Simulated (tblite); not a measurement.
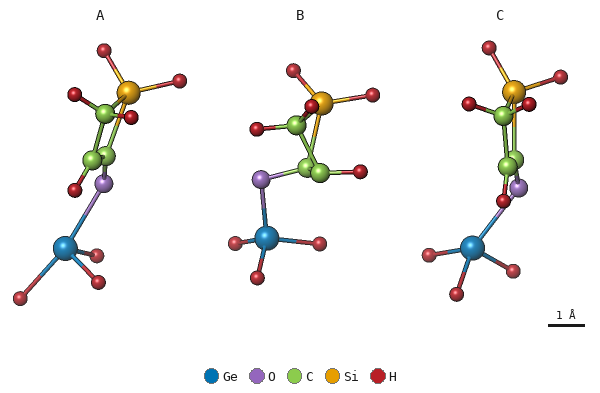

3 geometries from one relaxation of C$_{3}$H$_{8}$GeOSi (charge −1, multiplicity 2), in shuffled order. A ball-and-stick model, seen from a free direction.

These are results of tblite, GFN2-xTB geometry optimisation, gas phase, not measurements. 

**Put them in the order of the run, from the start to the converged end.**

B, C, A. They are steps 0, 43, 190, at +353.1 kJ/mol, +57.5 kJ/mol relative to the last. An H atom moves most after the best rigid fit: 2.47 Å. By element the largest moves are H 2.47 Å, O 1.37 Å, C 0.87 Å, Si 0.39 Å, Ge 0.36 Å. Among the contacts that change: Ge–H 1.539 → 1.949 Å, Ge–O 1.817 → 2.140 Å, C–C 1.499 → 1.355 Å, C–O 1.384 → 1.284 Å. Among the angles between lasting bonds that change: Ge–O–C 103.9° → 130.7°, O–Ge–H 106.9° → 87.4°, C–C–H 108.4° → 127.8°. The energy falls by 353.1 kJ/mol in 190 geometry steps. Cost: 1 s on 1 thread of Arm Neoverse V2 (shared host).
